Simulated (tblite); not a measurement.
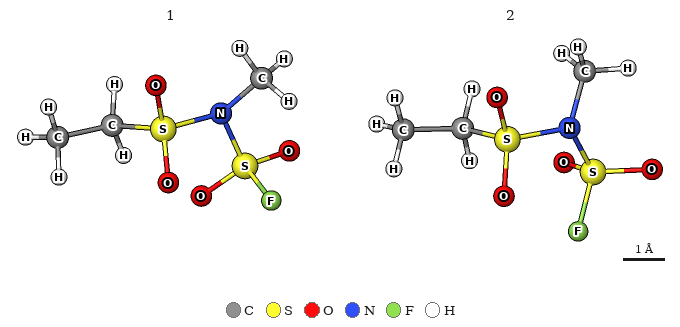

Two geometries of C$_{3}$H$_{8}$FNO$_{4}$S$_{2}$, drawn at one scale. One is the start of a relaxation, the other its converged end. Style: ball-and-stick. Shown at a tilt.

The calculation used GFN2-xTB geometry optimisation, gas phase (tblite 0.8.0). 

> Which one is relaxed?

Structure 1 is the relaxed one. An H atom moves most after the best rigid fit: 1.58 Å. By element the largest moves are H 1.58 Å, O 1.27 Å, F 1.25 Å, N 0.68 Å, C 0.54 Å, S 0.39 Å. Near-neighbour distances that change, for instance: O–S 1.458 → 1.412 Å, N–S 1.664 → 1.622 Å, N–S 1.677 → 1.716 Å, F–S 1.574 → 1.612 Å. Bond angles that change, for instance: N–S–F 109.4° → 101.8°, S–N–S 117.3° → 111.9°, H–C–H 105.4° → 109.7°. After 147 geometry steps the energy has fallen by 0.587 eV. Cost: 1.4 s on 1 thread of Arm Neoverse V1, with other jobs on the host.
